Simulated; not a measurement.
**Geometry relaxation, with input and output: H₂O₃**

H₂O₃, computed with CCSD/cc-pVDZ, RHF.

The geometry comes from this level: PBE0-D4/def2-TZVP. Figures and captions count atoms from 1; the log counts them from 0 in places.

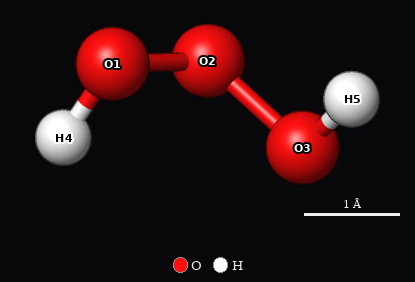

Figure 1. The input geometry (ball-and-stick view, seen at a tilt; atoms are numbered from 1 in the order of the input). Bond lengths as drawn: H–O 0.97 Å and O–O 1.40 Å.

Input file:
```yaml
basis:
  gaussian:
    orbitals: cc-pVDZ
crystal:
  periodic: [false, false, false]
  atoms:
    - symbol: O
      position_ang: [-0.181130, 1.089000, -0.266140]
    - symbol: O
      position_ang: [0.631550, -0.044720, -0.410060]
    - symbol: O
      position_ang: [0.061330, -1.080520, 0.343910]
    - symbol: H
      position_ang: [-0.888310, 0.920970, -0.906370]
    - symbol: H
      position_ang: [0.376540, -0.884730, 1.238650]
output: {orbitals: {seedname: orbitals}}
accuracy: high
relax:
  f_tol: 0.002
scf:
  omitted_lower_state_checks: [cluster_reference]
correlation:
  method: ccsd
```

Run as:
```bash
dft run run.yaml --threads 1 --pin off --max-ram 2610MiB --events-out events.jsonl --progress --plain --runs-dir runs
```

What the program printed:
```
The last accepted step is kept in runs//last_step.txt (removed where the run ends without a failure and the disk answers)
Functional definition: HF
  name "HF"
  exchange = exact_x
  correlation = 0
these checks for a lower state are left out or cut short: cluster_reference
1159 factors; integrals over basis functions are off by at most 1.7e-9 eV
mean field evaluation 1: about -6136.1942 eV, gradient 2.9e1 eV
mean field evaluation 2: about -6136.1956 eV, gradient 2.9e1 eV
mean field evaluation 4: about -6137.7542 eV, gradient 3.6e0 eV
mean field evaluation 8: about -6137.7942 eV, gradient 5.1e-5 eV
mean field -6137.79405732 eV, -225.5597712602 hartree, gradient 2.0e-8 eV, S^2 0.000000; 0 other end points of the search recorded, 0 dependent functions left out
3 core orbitals not correlated: weight in the atoms' cores, before any rotation towards them, 1.000 or more for the frozen orbitals, at most 0.000 for the correlated occupied ones
reference -6137.79405732 eV, -225.5597712602 hartree; 10, 10 occupied and 39, 39 virtual orbitals, 1159 factors
second order -15.59217401 eV of doubles, -0.00000000 eV of singles
cycle   1  -15.52415397 eV  change    6.8e-2 eV  update   8.4e-2
cycle   2  -15.95256787 eV  change   -4.3e-1 eV  update   2.7e-2
cycle   3  -16.06211158 eV  change   -1.1e-1 eV  update   1.6e-2
cycle   4  -16.05436739 eV  change    7.7e-3 eV  update   4.9e-3
cycle   5  -16.05552132 eV  change   -1.2e-3 eV  update   3.0e-3
cycle   6  -16.05559825 eV  change   -7.7e-5 eV  update   9.7e-4
cycle   7  -16.05478087 eV  change    8.2e-4 eV  update   2.9e-4
cycle   8  -16.05474797 eV  change    3.3e-5 eV  update   1.1e-4
cycle   9  -16.05476933 eV  change   -2.1e-5 eV  update   4.0e-5
cycle  10  -16.05476094 eV  change    8.4e-6 eV  update   1.5e-5
cycle  11  -16.05478242 eV  change   -2.1e-5 eV  update   6.0e-6
cycle  12  -16.05478153 eV  change    8.9e-7 eV  update   2.5e-6
cycle  13  -16.05478182 eV  change   -2.9e-7 eV  update   1.2e-6
cycle  14  -16.05478178 eV  change    4.2e-8 eV  update   4.2e-7
cycle  15  -16.05478110 eV  change    6.7e-7 eV  update   1.7e-7
cycle  16  -16.05478115 eV  change   -4.1e-8 eV  update   6.0e-8
cycle  17  -16.05478110 eV  change    4.2e-8 eV  update   3.2e-8
cycle  18  -16.05478136 eV  change   -2.5e-7 eV  update   1.2e-7
cycle  19  -16.05478132 eV  change    4.1e-8 eV  update   3.7e-8
cycle  20  -16.05478133 eV  change   -1.6e-8 eV  update   1.2e-8
cycle  21  -16.05478133 eV  change    6.7e-9 eV  update   3.7e-9
cycle  22  -16.05478133 eV  change  -1.9e-10 eV  update   1.2e-9
the calculation of the forces begins
relax step   1: F+E_penalty+E_count = -6153.84883864 eV  Δ(F+E_penalty+E_count) = +0.000e0 eV  max|allowed force component| = 7.405e-1 eV/Å  Δτ_max = 0.0000 Å  (58 SCF iters, accepted)
these checks for a lower state are left out or cut short: starts, cluster_reference, orbital_swaps, neighbouring_geometries, increment
1159 factors; integrals over basis functions are off by at most 1.7e-9 eV
mean field evaluation 16: about -6137.7527 eV, gradient 1.4e0 eV
mean field -6137.75997023 eV, -225.5585185827 hartree, gradient 2.3e-8 eV, S^2 0.000000; 0 other end points of the search recorded, 0 dependent functions left out
3 core orbitals not correlated: weight in the atoms' cores, before any rotation towards them, 1.000 or more for the frozen orbitals, at most 0.000 for the correlated occupied ones
reference -6137.75997023 eV, -225.5585185827 hartree; 10, 10 occupied and 39, 39 virtual orbitals, 1159 factors
second order -15.64290205 eV of doubles, -0.00000000 eV of singles
cycle   1  -15.55929759 eV  change    8.4e-2 eV  update   8.5e-2
cycle   2  -15.99691729 eV  change   -4.4e-1 eV  update   2.7e-2
cycle   3  -16.10993509 eV  change   -1.1e-1 eV  update   1.6e-2
cycle   4  -16.10223707 eV  change    7.7e-3 eV  update   5.1e-3
cycle   5  -16.10355693 eV  change   -1.3e-3 eV  update   3.2e-3
cycle   6  -16.10365715 eV  change   -1.0e-4 eV  update   1.0e-3
cycle   7  -16.10279153 eV  change    8.7e-4 eV  update   3.1e-4
cycle   8  -16.10275555 eV  change    3.6e-5 eV  update   1.1e-4
cycle   9  -16.10277879 eV  change   -2.3e-5 eV  update   4.4e-5
cycle  10  -16.10276950 eV  change    9.3e-6 eV  update   1.6e-5
cycle  11  -16.10279343 eV  change   -2.4e-5 eV  update   6.6e-6
cycle  12  -16.10279196 eV  change    1.5e-6 eV  update   2.8e-6
cycle  13  -16.10279204 eV  change   -8.1e-8 eV  update   1.4e-6
cycle  14  -16.10279220 eV  change   -1.6e-7 eV  update   4.8e-7
cycle  15  -16.10279156 eV  change    6.4e-7 eV  update   1.9e-7
cycle  16  -16.10279148 eV  change    7.3e-8 eV  update   6.7e-8
cycle  17  -16.10279150 eV  change   -1.4e-8 eV  update   3.6e-8
cycle  18  -16.10279150 eV  change   -2.2e-9 eV  update   2.2e-8
cycle  19  -16.10279140 eV  change    9.7e-8 eV  update   1.1e-7
cycle  20  -16.10279141 eV  change   -1.2e-8 eV  update   3.5e-8
cycle  21  -16.10279142 eV  change   -3.8e-9 eV  update   1.2e-8
cycle  22  -16.10279142 eV  change   -4.7e-9 eV  update   4.6e-9
cycle  23  -16.10279142 eV  change   1.9e-11 eV  update   1.6e-9
the calculation of the forces begins
relax step   2: F+E_penalty+E_count = -6153.86276165 eV  Δ(F+E_penalty+E_count) = -1.392e-2 eV  max|allowed force component| = 3.745e-1 eV/Å  Δτ_max = 0.0127 Å  (43 SCF iters, accepted)
these checks for a lower state are left out or cut short: starts, cluster_reference, orbital_swaps, neighbouring_geometries, increment
1159 factors; integrals over basis functions are off by at most 1.7e-9 eV
mean field -6137.70608753 eV, -225.5565384302 hartree, gradient 2.4e-8 eV, S^2 0.000000; 0 other end points of the search recorded, 0 dependent functions left out
3 core orbitals not correlated: weight in the atoms' cores, before any rotation towards them, 1.000 or more for the frozen orbitals, at most 0.000 for the correlated occupied ones
reference -6137.70608753 eV, -225.5565384302 hartree; 10, 10 occupied and 39, 39 virtual orbitals, 1159 factors
second order -15.70693878 eV of doubles, -0.00000000 eV of singles
cycle   1  -15.60172509 eV  change    1.1e-1 eV  update   8.7e-2
cycle   2  -16.05150844 eV  change   -4.5e-1 eV  update   2.8e-2
cycle   3  -16.16975932 eV  change   -1.2e-1 eV  update   1.7e-2
cycle   4  -16.16214022 eV  change    7.6e-3 eV  update   5.3e-3
cycle   5  -16.16364968 eV  change   -1.5e-3 eV  update   3.3e-3
cycle   6  -16.16378913 eV  change   -1.4e-4 eV  update   1.1e-3
cycle   7  -16.16284745 eV  change    9.4e-4 eV  update   3.5e-4
cycle   8  -16.16281025 eV  change    3.7e-5 eV  update   1.3e-4
cycle   9  -16.16283738 eV  change   -2.7e-5 eV  update   5.0e-5
cycle  10  -16.16282591 eV  change    1.1e-5 eV  update   1.9e-5
cycle  11  -16.16285306 eV  change   -2.7e-5 eV  update   7.7e-6
cycle  12  -16.16285117 eV  change    1.9e-6 eV  update   3.2e-6
cycle  13  -16.16285165 eV  change   -4.8e-7 eV  update   1.6e-6
cycle  14  -16.16285161 eV  change    4.3e-8 eV  update   5.7e-7
cycle  15  -16.16285080 eV  change    8.1e-7 eV  update   2.2e-7
cycle  16  -16.16285088 eV  change   -8.3e-8 eV  update   7.5e-8
cycle  17  -16.16285090 eV  change   -1.6e-8 eV  update   3.9e-8
cycle  18  -16.16285087 eV  change    3.1e-8 eV  update   2.7e-8
cycle  19  -16.16285067 eV  change    2.0e-7 eV  update   1.3e-7
cycle  20  -16.16285072 eV  change   -5.2e-8 eV  update   4.0e-8
cycle  21  -16.16285070 eV  change    2.5e-8 eV  update   1.8e-8
cycle  22  -16.16285070 eV  change   -2.6e-9 eV  update   8.2e-9
cycle  23  -16.16285070 eV  change   -3.8e-9 eV  update   4.3e-9
cycle  24  -16.16285070 eV  change    1.1e-9 eV  update   1.9e-9
the calculation of the forces begins
mean field evaluation 32: about -6137.7049 eV, gradient 2.5e-2 eV
relax step   3: F+E_penalty+E_count = -6153.86893823 eV  Δ(F+E_penalty+E_count) = -6.177e-3 eV  max|allowed force component| = 3.020e-2 eV/Å  Δτ_max = 0.0138 Å  (44 SCF iters, accepted)
these checks for a lower state are left out or cut short: starts, cluster_reference, orbital_swaps, neighbouring_geometries, increment
1159 factors; integrals over basis functions are off by at most 1.8e-9 eV
mean field -6137.70634737 eV, -225.5565479792 hartree, gradient 2.0e-8 eV, S^2 0.000000; 0 other end points of the search recorded, 0 dependent functions left out
3 core orbitals not correlated: weight in the atoms' cores, before any rotation towards them, 1.000 or more for the frozen orbitals, at most 0.000 for the correlated occupied ones
reference -6137.70634737 eV, -225.5565479792 hartree; 10, 10 occupied and 39, 39 virtual orbitals, 1159 factors
second order -15.70675620 eV of doubles, -0.00000000 eV of singles
cycle   1  -15.60177193 eV  change    1.0e-1 eV  update   8.7e-2
cycle   2  -16.05155439 eV  change   -4.5e-1 eV  update   2.8e-2
cycle   3  -16.16954368 eV  change   -1.2e-1 eV  update   1.7e-2
cycle   4  -16.16193992 eV  change    7.6e-3 eV  update   5.3e-3
cycle   5  -16.16347128 eV  change   -1.5e-3 eV  update   3.3e-3
cycle   6  -16.16360793 eV  change   -1.4e-4 eV  update   1.1e-3
cycle   7  -16.16267177 eV  change    9.4e-4 eV  update   3.5e-4
cycle   8  -16.16263353 eV  change    3.8e-5 eV  update   1.3e-4
cycle   9  -16.16266053 eV  change   -2.7e-5 eV  update   4.9e-5
cycle  10  -16.16264934 eV  change    1.1e-5 eV  update   1.9e-5
cycle  11  -16.16267620 eV  change   -2.7e-5 eV  update   7.6e-6
cycle  12  -16.16267434 eV  change    1.9e-6 eV  update   3.2e-6
cycle  13  -16.16267464 eV  change   -3.0e-7 eV  update   1.6e-6
cycle  14  -16.16267460 eV  change    4.0e-8 eV  update   5.8e-7
cycle  15  -16.16267365 eV  change    9.5e-7 eV  update   2.3e-7
cycle  16  -16.16267375 eV  change   -9.9e-8 eV  update   7.8e-8
cycle  17  -16.16267373 eV  change    1.5e-8 eV  update   4.2e-8
cycle  18  -16.16267374 eV  change   -8.3e-9 eV  update   2.8e-8
cycle  19  -16.16267345 eV  change    2.9e-7 eV  update   1.4e-7
cycle  20  -16.16267348 eV  change   -2.7e-8 eV  update   4.3e-8
cycle  21  -16.16267344 eV  change    4.5e-8 eV  update   1.8e-8
cycle  22  -16.16267343 eV  change    2.9e-9 eV  update   7.1e-9
cycle  23  -16.16267344 eV  change   -4.3e-9 eV  update   3.3e-9
cycle  24  -16.16267344 eV  change   4.1e-10 eV  update   1.6e-9
the calculation of the forces begins
relax step   4: F+E_penalty+E_count = -6153.86902081 eV  Δ(F+E_penalty+E_count) = -8.258e-5 eV  max|allowed force component| = 1.768e-2 eV/Å  Δτ_max = 0.0034 Å  (44 SCF iters, accepted)
these checks for a lower state are left out or cut short: starts, cluster_reference, orbital_swaps, neighbouring_geometries, increment
1159 factors; integrals over basis functions are off by at most 1.8e-9 eV
mean field -6137.70666801 eV, -225.5565597622 hartree, gradient 3.1e-8 eV, S^2 0.000000; 0 other end points of the search recorded, 0 dependent functions left out
3 core orbitals not correlated: weight in the atoms' cores, before any rotation towards them, 1.000 or more for the frozen orbitals, at most 0.000 for the correlated occupied ones
reference -6137.70666801 eV, -225.5565597622 hartree; 10, 10 occupied and 39, 39 virtual orbitals, 1159 factors
second order -15.70644984 eV of doubles, -0.00000000 eV of singles
cycle   1  -15.60144621 eV  change    1.1e-1 eV  update   8.7e-2
cycle   2  -16.05119487 eV  change   -4.5e-1 eV  update   2.8e-2
cycle   3  -16.16925757 eV  change   -1.2e-1 eV  update   1.7e-2
cycle   4  -16.16164826 eV  change    7.6e-3 eV  update   5.3e-3
cycle   5  -16.16317452 eV  change   -1.5e-3 eV  update   3.3e-3
cycle   6  -16.16331122 eV  change   -1.4e-4 eV  update   1.1e-3
cycle   7  -16.16237303 eV  change    9.4e-4 eV  update   3.5e-4
cycle   8  -16.16233588 eV  change    3.7e-5 eV  update   1.3e-4
cycle   9  -16.16236236 eV  change   -2.6e-5 eV  update   4.9e-5
cycle  10  -16.16235094 eV  change    1.1e-5 eV  update   1.9e-5
cycle  11  -16.16237830 eV  change   -2.7e-5 eV  update   7.6e-6
cycle  12  -16.16237626 eV  change    2.0e-6 eV  update   3.2e-6
cycle  13  -16.16237652 eV  change   -2.5e-7 eV  update   1.6e-6
cycle  14  -16.16237674 eV  change   -2.2e-7 eV  update   5.7e-7
cycle  15  -16.16237576 eV  change    9.8e-7 eV  update   2.2e-7
cycle  16  -16.16237581 eV  change   -5.5e-8 eV  update   8.0e-8
cycle  17  -16.16237583 eV  change   -1.8e-8 eV  update   4.0e-8
cycle  18  -16.16237584 eV  change   -9.2e-9 eV  update   2.7e-8
cycle  19  -16.16237565 eV  change    1.9e-7 eV  update   1.2e-7
cycle  20  -16.16237568 eV  change   -3.1e-8 eV  update   3.5e-8
cycle  21  -16.16237567 eV  change    1.3e-8 eV  update   1.3e-8
cycle  22  -16.16237567 eV  change   -2.4e-9 eV  update   4.7e-9
cycle  23  -16.16237567 eV  change   -1.1e-9 eV  update   2.0e-9
the calculation of the forces begins
relax step   5: F+E_penalty+E_count = -6153.86904368 eV  Δ(F+E_penalty+E_count) = -2.287e-5 eV  max|allowed force component| = 1.534e-3 eV/Å  Δτ_max = 0.0010 Å  (34 SCF iters, accepted)
these checks for a lower state are left out or cut short: cluster_reference
1159 factors; integrals over basis functions are off by at most 1.8e-9 eV
mean field evaluation 64: about -6137.7067 eV, gradient 2.9e-8 eV
mean field -6137.70666801 eV, -225.5565597622 hartree, gradient 3.1e-8 eV, S^2 0.000000; 1 other end points of the search recorded, 0 dependent functions left out
3 core orbitals not correlated: weight in the atoms' cores, before any rotation towards them, 1.000 or more for the frozen orbitals, at most 0.000 for the correlated occupied ones
reference -6137.70666801 eV, -225.5565597622 hartree; 10, 10 occupied and 39, 39 virtual orbitals, 1159 factors
second order -15.70644984 eV of doubles, -0.00000000 eV of singles
cycle   1  -15.60144621 eV  change    1.1e-1 eV  update   8.7e-2
cycle   2  -16.05119487 eV  change   -4.5e-1 eV  update   2.8e-2
cycle   3  -16.16925757 eV  change   -1.2e-1 eV  update   1.7e-2
cycle   4  -16.16164827 eV  change    7.6e-3 eV  update   5.3e-3
cycle   5  -16.16317451 eV  change   -1.5e-3 eV  update   3.3e-3
cycle   6  -16.16331128 eV  change   -1.4e-4 eV  update   1.1e-3
cycle   7  -16.16237301 eV  change    9.4e-4 eV  update   3.5e-4
cycle   8  -16.16233593 eV  change    3.7e-5 eV  update   1.3e-4
cycle   9  -16.16236226 eV  change   -2.6e-5 eV  update   4.9e-5
cycle  10  -16.16235103 eV  change    1.1e-5 eV  update   1.9e-5
cycle  11  -16.16237830 eV  change   -2.7e-5 eV  update   7.6e-6
cycle  12  -16.16237630 eV  change    2.0e-6 eV  update   3.2e-6
cycle  13  -16.16237649 eV  change   -1.8e-7 eV  update   1.6e-6
cycle  14  -16.16237662 eV  change   -1.4e-7 eV  update   5.7e-7
cycle  15  -16.16237580 eV  change    8.2e-7 eV  update   2.2e-7
cycle  16  -16.16237580 eV  change    3.2e-9 eV  update   8.0e-8
cycle  17  -16.16237584 eV  change   -4.0e-8 eV  update   4.1e-8
cycle  18  -16.16237580 eV  change    3.4e-8 eV  update   2.6e-8
cycle  19  -16.16237565 eV  change    1.5e-7 eV  update   1.2e-7
cycle  20  -16.16237568 eV  change   -2.7e-8 eV  update   3.5e-8
cycle  21  -16.16237567 eV  change    1.0e-8 eV  update   1.3e-8
cycle  22  -16.16237567 eV  change  -5.4e-10 eV  update   4.8e-9
cycle  23  -16.16237567 eV  change  -5.3e-10 eV  update   2.1e-9
```

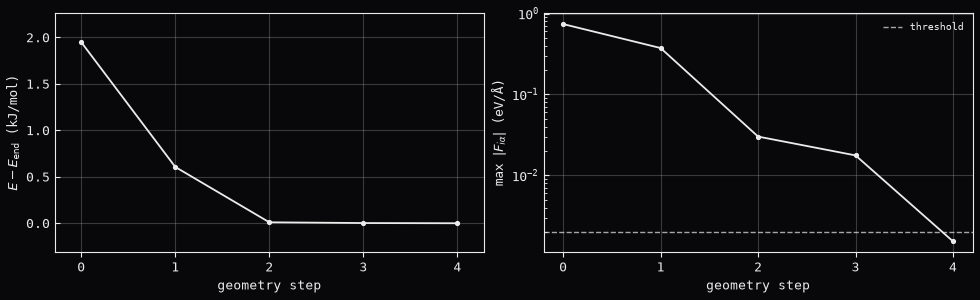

Figure 2. Progress of the relaxation, step by step (the first geometry is step 0 here and step 1 in the log).

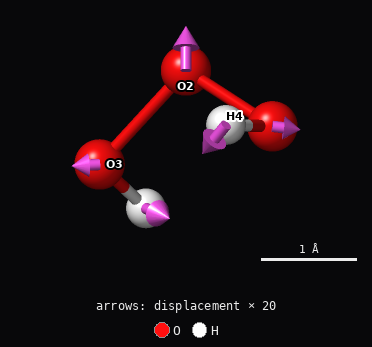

Figure 3. The starting structure with the displacements as pink arrows, magnified 20 times (ball-and-stick view, seen at an oblique angle). The two geometries are laid on each other by the best rigid fit. After 4 geometry steps the energy has fallen by 1.95 kJ/mol. The largest force component goes from 0.74 to 0.0015 eV/Å. The atom that moves furthest after the best rigid fit is O2 (0.025 Å). By element the largest moves are O 0.025 Å, H 0.024 Å. Among the contacts that change: O1–O2 1.402 → 1.427 Å, O1–H4 0.969 → 0.973 Å. (Atoms are counted from 1 in the order of the input.)

```
the calculation of the forces begins
Total energy: -6153.86904368 eV, -226.1505161129 hartree
Atom 0 at    -0.178016     1.102465    -0.260238 Å, force    -0.000386     0.000506    -0.000484 eV/Å
Atom 1 at     0.652221    -0.046187    -0.423480 Å, force    -0.001534     0.000106     0.000995 eV/Å
Atom 2 at     0.055876    -1.093816     0.339532 Å, force     0.000236    -0.000493     0.000579 eV/Å
Atom 3 at    -0.892165     0.904110    -0.890331 Å, force     0.001438    -0.000452     0.000415 eV/Å
Atom 4 at     0.362064    -0.866572     1.234507 Å, force     0.000245     0.000332    -0.001506 eV/Å
Dipole moment:    -0.191207     0.013540     0.124147 e Å
Checks for a lower state left out: cluster_reference
```

Trajectory as extended XYZ (Å, eV, eV/Å), 5 frames, from step=1 to step=5:
```
5
Properties=species:S:1:pos:R:3:forces:R:3 step=1 energy=-6153.84884
O    -0.1811    1.0890   -0.2661   -0.2614   0.6317   0.3183
O     0.6315   -0.0447   -0.4101    0.7405  -0.0526  -0.4808
O     0.0613   -1.0805    0.3439   -0.4573  -0.5806   0.1488
H    -0.8883    0.9210   -0.9064   -0.1232  -0.1232  -0.1525
H     0.3765   -0.8847    1.2387    0.1014   0.1247   0.1662
5
Properties=species:S:1:pos:R:3:forces:R:3 step=2 energy=-6153.86276
O    -0.1797    1.0930   -0.2623   -0.1730   0.3745   0.1189
O     0.6422   -0.0455   -0.4170    0.3627  -0.0258  -0.2355
O     0.0580   -1.0844    0.3413   -0.2148  -0.3469   0.1330
H    -0.8909    0.9139   -0.9000   -0.0137  -0.0678  -0.0413
H     0.3704   -0.8770    1.2379    0.0388   0.0660   0.0249
5
Properties=species:S:1:pos:R:3:forces:R:3 step=3 energy=-6153.86894
O    -0.1769    1.1037   -0.2621   -0.0302  -0.0157   0.0080
O     0.6518   -0.0462   -0.4232    0.0273  -0.0019  -0.0177
O     0.0579   -1.0952    0.3393   -0.0179   0.0191   0.0232
H    -0.8937    0.9050   -0.8898    0.0217  -0.0026   0.0108
H     0.3608   -0.8672    1.2357   -0.0009   0.0012  -0.0243
5
Properties=species:S:1:pos:R:3:forces:R:3 step=4 energy=-6153.86902
O    -0.1781    1.1018   -0.2595    0.0020   0.0086  -0.0136
O     0.6529   -0.0462   -0.4239   -0.0177   0.0012   0.0115
O     0.0553   -1.0931    0.3392    0.0124  -0.0096   0.0043
H    -0.8920    0.9035   -0.8900    0.0058   0.0014   0.0052
H     0.3619   -0.8660    1.2342   -0.0025  -0.0016  -0.0073
5
Properties=species:S:1:pos:R:3:forces:R:3 step=5 energy=-6153.86904
O    -0.1780    1.1025   -0.2602   -0.0004   0.0005  -0.0005
O     0.6522   -0.0462   -0.4235   -0.0015   0.0001   0.0010
O     0.0559   -1.0938    0.3395    0.0002  -0.0005   0.0006
H    -0.8922    0.9041   -0.8903    0.0014  -0.0005   0.0004
H     0.3621   -0.8666    1.2345    0.0002   0.0003  -0.0015
```

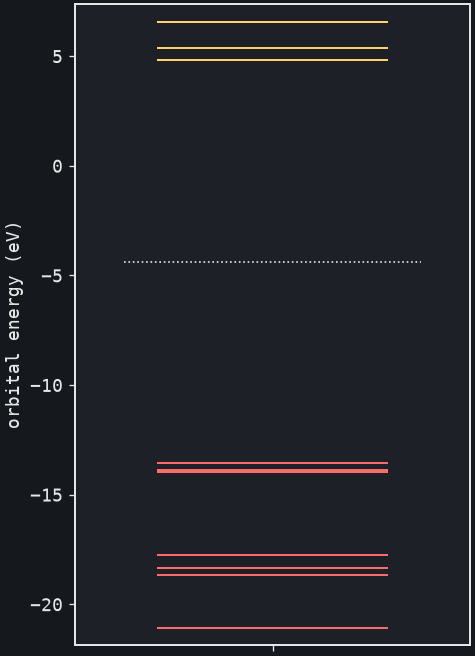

Figure 4. Orbital energies near the frontier (SCF reference); the dotted line parts filled from empty levels, and levels within 0.02 eV of each other stand side by side. Highest filled −13.56 eV, lowest empty 4.82 eV, 18.38 eV apart.

Results in brief:

| quantity | value |
| --- | --- |
| outcome | converged |
| total energy | −226.150516 hartree |
| SCF energy | −225.556560 hartree |
| MP2 energy | −226.133761 hartree |
| CCSD energy | −226.150516 hartree |
| correlation energy | −0.593956 hartree |
| basis functions | 52 |
| largest force | 0.002 eV/Å |
| T1 diagnostic | 0.015 |
| SCF solution under orbital rotations | stable |
| HOMO of the SCF reference | −13.56 eV |
| LUMO of the SCF reference | 4.82 eV |
| hardware | 1 thread of Arm Neoverse V1, 24 GiB of memory available, shared host |
| wall time | 47 s |
| peak memory | 0.23 GiB |
